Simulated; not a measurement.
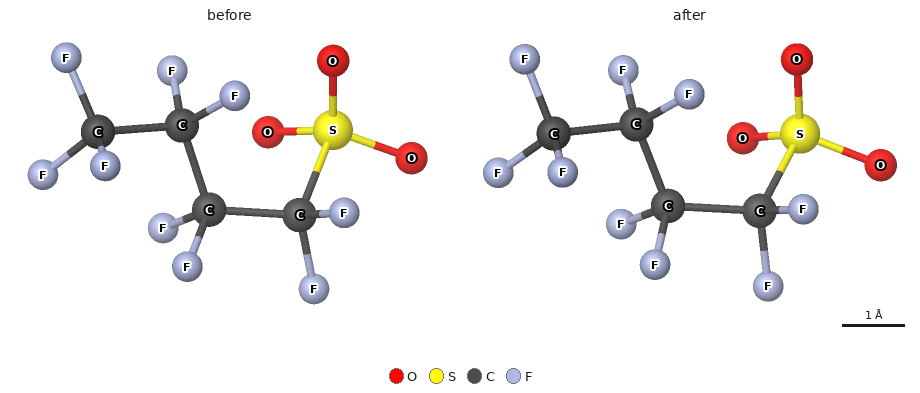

The structure of C₄SO₃F₉ (charge −1) before (left) and after (right) a relaxation, at one scale.

A ball-and-stick model, seen at a tilt.

The start comes from GFN2-xTB.

Level of theory: RKS PBE0-D4/def2-TZVPD. Set-up: force threshold 0.005 eV/Å; at most 150 steps.

> Summarise the run.

The atom that moves furthest after the best rigid fit is an O atom (0.32 Å). Largest moves by element: O 0.32 Å, F 0.16 Å, S 0.15 Å, C 0.11 Å. Among the contacts that change: C–S 1.911 → 1.860 Å, C–C 1.521 → 1.556 Å, C–F 1.377 → 1.361 Å, O–S 1.441 → 1.446 Å. Bond angles that change, for instance: S–C–C 112.0° → 118.3°, C–C–F 111.5° → 107.0°, F–C–C 108.4° → 104.4°. After 7 accepted moves (9 points after the start) the energy has fallen by 0.212 eV. The largest force component goes from 0.96 to 0.0041 eV/Å. The line search rejected the trial steps at points 4, 6 of the run, counted from 0. The run took about 25 s of wall time on a shared GPU.

Hardware: one NVIDIA H100 GPU, with 11 threads (processor not recorded). The program was a development build.
